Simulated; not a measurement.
**C2H2BF (SMILES C#CBF): BLYP/6-311+G(d,p)**

Aim: the vertical electron affinity of C2H2BF at BLYP/6-311+G**, from 2 runs. 

Program for the calculation: unnamed code.

68 further runs of the same task are left out: 68 set aside as unsound or not needed. Runs told in other sessions of the task aren't counted.

**1. The structure to begin with**

C2H2BF: 6 atoms, total charge 0, spin state singlet. SMILES: `C#CBF`. The coordinates come from a PBE0-D4/def2-TZVP relaxation.

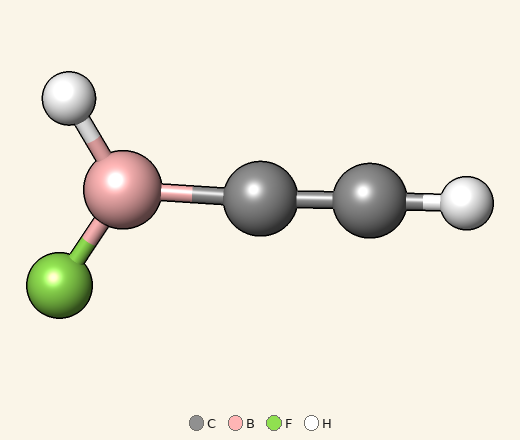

The structure, seen from a chosen angle (carbon grey, boron pink, fluorine green, hydrogen white).

**2. The energy at BLYP/6-311+G(d,p)**

File input.yaml:

```yaml
crystal:
  periodic: [false, false, false]
  atoms:
    - symbol: C
      position_ang: [-0.021100, 0.988400, -1.258500]
    - symbol: C
      position_ang: [0.000900, 0.222400, -0.327200]
    - symbol: B
      position_ang: [0.026000, -0.684600, 0.891800]
    - symbol: F
      position_ang: [0.064900, -1.994400, 0.729000]
    - symbol: H
      position_ang: [-0.040400, 1.658500, -2.087600]
    - symbol: H
      position_ang: [0.011700, -0.254300, 2.006400]
basis:
  gaussian:
    orbitals: 6-311+G_st__st_.json
hamiltonian:
  xc: {name: BLYP}
accuracy: high
output:
  orbitals: {seedname: orbitals}
```

The basis set 6-311+G** is read from a file made from the Basis Set Exchange's data (not shown).

Launch:

```
dft run input.yaml --threads 1 --pin off --max-ram 2610MiB --events-out events.jsonl --progress --plain --runs-dir runs
```

Log:

```text
Warning: RAYON_NUM_THREADS=1 ignored (pool sized by the plan → 1); use --threads N
Functional definition: BLYP
  name "BLYP"
  parameter beta = 0.0042
  parameter a = 0.04918
  parameter b = 0.132
  parameter c = 0.2533
  parameter d = 0.349
  exchange = b88_x(beta = beta)
  correlation = lyp_c(a = a, b = b, c = c, d = d)
1770 factors; integrals over basis functions are off by at most 3.4e-9 eV
mean field evaluation 1: about -5491.4707 eV, gradient 5.9e1 eV
mean field evaluation 2: about -5479.6601 eV, gradient 8.8e1 eV
mean field evaluation 4: about -5499.3673 eV, gradient 1.1e1 eV
mean field evaluation 8: about -5499.6298 eV, gradient 3.9e-1 eV
mean field evaluation 16: about -5499.6300 eV, gradient 5.5e-6 eV
mean field -5499.63001885 eV, -202.1076754095 hartree, gradient 7.8e-8 eV, S^2 0.000000; 0 other end points of the search recorded, 0 dependent functions left out
reference -5499.63007474 eV, -202.1076774637 hartree; 14, 14 occupied and 86, 86 virtual orbitals, 1770 factors
Total energy: -5499.63007474 eV, -202.1076774637 hartree
```

Wall time 5.4 s (1 thread of Arm Neoverse V1, shared host); peak memory 0.22 GiB.

**3. The doublet anion**

Edit input.yaml of step 2 so:

```diff
@@ -18,2 +18,6 @@
     orbitals: 6-311+G_st__st_.json
+total_charge: -1
+magnetization:
+  spin_polarized: true
+  initial_magnetization: 1
 hamiltonian:
@@ -21,3 +25,2 @@
 accuracy: high
-output:
-  orbitals: {seedname: orbitals}
+output: {orbitals: {seedname: orbitals}}
```

The basis set 6-311+G** is read from a file made from the Basis Set Exchange's data (not shown).

Launch:

```
dft run input.yaml --threads 1 --pin off --max-ram 2610MiB --events-out events.jsonl --progress --plain --runs-dir runs
```

Log:

```text
Warning: RAYON_NUM_THREADS=1 ignored (pool sized by the plan → 1); use --threads N
[... 9 set-up lines as earlier in the session ...]
1770 factors; integrals over basis functions are off by at most 3.4e-9 eV
mean field evaluation 1: about -5488.0298 eV, gradient 4.8e1 eV
mean field evaluation 2: about -5371.5878 eV, gradient 1.1e2 eV
mean field evaluation 4: about -5497.0741 eV, gradient 2.3e1 eV
mean field evaluation 8: about -5499.4934 eV, gradient 1.2e-1 eV
mean field evaluation 16: about -5499.4922 eV, gradient 1.0e-4 eV
mean field evaluation 32: about -5497.3650 eV, gradient 6.7e0 eV
mean field -5499.49219799 eV, -202.1026105864 hartree, gradient 2.7e-8 eV, S^2 0.752929; 8 other end points of the search recorded, 0 dependent functions left out
reference -5499.49224287 eV, -202.1026122359 hartree; 15, 14 occupied and 85, 86 virtual orbitals, 1770 factors
Total energy: -5499.49224287 eV, -202.1026122359 hartree
```

It took 13 s on 1 thread of Arm Neoverse V1, shared host; peak memory 0.3 GiB.

**4. Summary of results**

At BLYP/6-311+G**:

| quantity | value |
| --- | --- |
| singlet C2H2BF: total energy | -202.10768 Eh |
| singlet C2H2BF: HOMO energy | -7.27 eV |
| singlet C2H2BF: LUMO energy | -2.77 eV |
| singlet C2H2BF: HOMO–LUMO gap | 4.50 eV |
| doublet anion: total energy | -202.10261 Eh |
| doublet anion: HOMO energy (highest over α and β) | 2.83 eV |
| doublet anion: LUMO energy (lowest over α and β) | 3.27 eV |
| doublet anion: ⟨S²⟩ | 0.753 |
| vertical electron affinity (to the doublet anion) | -0.138 eV |

In words: The anion lies 0.14 eV (3.2 kcal/mol) above the neutral: the electron isn't bound at this level, and such a value depends on the basis. The HOMO (doublet anion) lies at positive energy, 2.83 eV, from the functional's self-interaction, a short basis or an electron that isn't bound; only total energies against the neutral tell.
